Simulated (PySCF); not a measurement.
# C2F6 (hexafluoroethane) at 6 levels

Aim: a comparison of 6 runs (BLYP/6-31G*, CAM-B3LYP/6-31G*, M06-2X/6-31G*, M06-L/6-31G*, PBE/6-31G*, TPSS/6-31G*) of C2F6 (hexafluoroethane). The job is set up through a Python script.

Program for the calculation: PySCF 2.14.0.

1 further run of the same task is left out (set aside as unsound or not needed).

### Step 1. The system as given

C2F6 has 8 atoms, charge 0, and is taken as a singlet. As SMILES, `FC(F)(F)C(F)(F)F`. Geometry: relaxed at PBE0-D4/def2-TZVP.

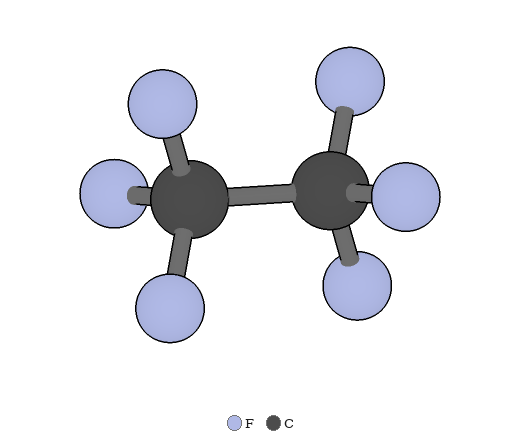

The structure, seen from a chosen angle (fluorine light blue, carbon dark grey).

### Step 2. The energy at BLYP/6-31G(d) (spherical functions) (run 1)

Input file calc.py:

```python
from pyscf import gto, dft

mol = gto.Mole()
mol.atom = [
    ('F', (1.065570, -0.767260, 1.152000)),
    ('C', (0.662650, -0.397300, -0.054910)),
    ('F', (1.596070, 0.361280, -0.610920)),
    ('F', (0.478560, -1.476610, -0.801220)),
    ('C', (-0.662670, 0.397270, 0.054890)),
    ('F', (-0.477000, 1.479670, 0.796360)),
    ('F', (-1.068680, 0.762200, -1.152500)),
    ('F', (-1.594500, -0.359250, 0.616310)),
]
mol.basis = '6-31g*'
mol.verbose = 3
mol.charge = 0
mol.max_memory = 1860
mol.build()

mf = dft.RKS(mol)
mf.xc = 'blyp'
mf.conv_tol = 1e-10
mf.grids.level = 5
mf.kernel()
if not mf.converged:
    mf = mf.newton().run(mf.mo_coeff, mf.mo_occ)

energy = mf.e_tot
print('Final energy', energy)
```

Run with:

```
$ OMP_NUM_THREADS=1 python calc.py
```

Standard output:

```text
converged SCF energy = -675.171133640937
Final energy -675.1711336409371
```

Run time: 59 s. Hardware: 1 thread of Intel Xeon at 2.50GHz (Skylake/Cascade Lake), shared host; peak memory 0.61 GiB.

### Step 3. A single-point energy at CAM-B3LYP/6-31G(d) (spherical functions) (run 2)

Input file run.py:

```python
from pyscf import gto, dft

molecule = gto.M(
    atom='''
F      2.013635    -1.449911     2.176964
C      1.252227    -0.750788    -0.103765
F      3.016135     0.682720    -1.154471
F      0.904347    -2.790388    -1.514086
C     -1.252265     0.750731     0.103727
F     -0.901399     2.796171     1.504902
F     -2.019513     1.440349    -2.177909
F     -3.013168    -0.678884     1.164657
''',
    spin=0,
    unit='bohr',
    verbose=3,
    max_memory=1860,
    basis='6-31g*',
    charge=0,
)

mf = dft.RKS(molecule, xc='cam-b3lyp')
mf.grids.level = 5
mf.conv_tol = 1e-10
mf.kernel()
if not mf.converged:
    mf = mf.newton().run(mf.mo_coeff, mf.mo_occ)

energy = mf.e_tot
print('E = %.10f Eh' % energy)
```

Run with:

```
$ OMP_NUM_THREADS=1 python run.py
```

Standard output:

```text
converged SCF energy = -675.089691362199
E = -675.0896913622 Eh
```

Run time: 1.7 min. Hardware: 1 thread of Intel Xeon at 2.50GHz (Skylake/Cascade Lake), shared host; peak memory 0.62 GiB.

Runs 3 to 4 aren't shown in full; the table further down has their settings and results.

### Step 4. A single-point energy at PBE/6-31G(d) (spherical functions) (run 5)

Input file input.py:

```python
# FC(F)(F)C(F)(F)F
from pyscf import gto, dft

system = gto.Mole()
system.atom = [
    ('F', (1.065570, -0.767260, 1.152000)),
    ('C', (0.662650, -0.397300, -0.054910)),
    ('F', (1.596070, 0.361280, -0.610920)),
    ('F', (0.478560, -1.476610, -0.801220)),
    ('C', (-0.662670, 0.397270, 0.054890)),
    ('F', (-0.477000, 1.479670, 0.796360)),
    ('F', (-1.068680, 0.762200, -1.152500)),
    ('F', (-1.594500, -0.359250, 0.616310)),
]
system.max_memory = 1860
system.basis = '6-31g*'
system.verbose = 3
system.build()

myscf = dft.RKS(system, xc='pbe')
myscf.conv_tol = 1e-10
myscf.grids.level = 5
myscf.kernel()
if not myscf.converged:
    myscf = myscf.newton().run(myscf.mo_coeff, myscf.mo_occ)

etot = myscf.e_tot
print(f'total energy: {etot:.8f} hartree')
```

Run with:

```
$ OMP_NUM_THREADS=1 python input.py
```

Standard output:

```text
converged SCF energy = -674.61070656868
total energy: -674.61070657 hartree
```

It took 61 s on 1 thread of Intel Xeon at 2.50GHz (Skylake/Cascade Lake), shared host; peak memory 0.62 GiB.

### Step 5. The energy at TPSS/6-31G(d) (spherical functions) (run 6)

Input file job.py:

```python
from pyscf import gto, dft

mol = gto.M(
    atom='''
F      2.013635    -1.449911     2.176964
C      1.252227    -0.750788    -0.103765
F      3.016135     0.682720    -1.154471
F      0.904347    -2.790388    -1.514086
C     -1.252265     0.750731     0.103727
F     -0.901399     2.796171     1.504902
F     -2.019513     1.440349    -2.177909
F     -3.013168    -0.678884     1.164657
''',
    max_memory=1860,
    basis='6-31g*',
    unit='bohr',
    verbose=3,
    spin=0,
)

mf = dft.RKS(mol)
mf.xc = 'tpss'
mf.grids.level = 5
mf.conv_tol = 1e-10
mf.kernel()
if not mf.converged:
    mf = mf.newton().run(mf.mo_coeff, mf.mo_occ)

energy = mf.e_tot
print('Final energy', energy)
```

Run with:

```
$ OMP_NUM_THREADS=1 python job.py
```

Standard output:

```text
converged SCF energy = -675.30134709201
Final energy -675.3013470920098
```

Run time: 97 s. Hardware: 1 thread of Intel Xeon at 2.50GHz (Skylake/Cascade Lake), shared host; peak memory 0.63 GiB.

### Step 6. The series

```csv
run,level,energy (Eh),dipole moment (D),HOMO energy (eV),LUMO energy (eV),wall time
1,BLYP/6-31G* (spherical functions),-675.171134,0.00,-8.57,1.95,59 s
2,CAM-B3LYP/6-31G* (spherical functions),-675.089691,0.00,-12.23,4.30,1.7 min
3,M06-2X/6-31G* (spherical functions),-675.038207,0.00,-12.58,4.20,86 s
4,M06-L/6-31G* (spherical functions),-675.186736,0.00,-9.36,2.15,1.7 min
5,PBE/6-31G* (spherical functions),-674.610707,0.00,-8.66,1.78,61 s
6,TPSS/6-31G* (spherical functions),-675.301347,0.00,-8.88,1.95,97 s
```

### Step 7. What came out

```
            quantity          value
 run 6: total energy  -675.30135 Eh
run 6: dipole moment         0.00 D
  run 6: HOMO energy       -8.88 eV
  run 6: LUMO energy        1.95 eV
run 6: HOMO–LUMO gap       10.83 eV
```

The HOMO–LUMO gap runs from 10.44 eV (PBE/6-31G*) to 16.78 eV (M06-2X/6-31G*). Totals of different functionals can't be ranked against each other. All runs together took 8.5 min, the longest 1.7 min.
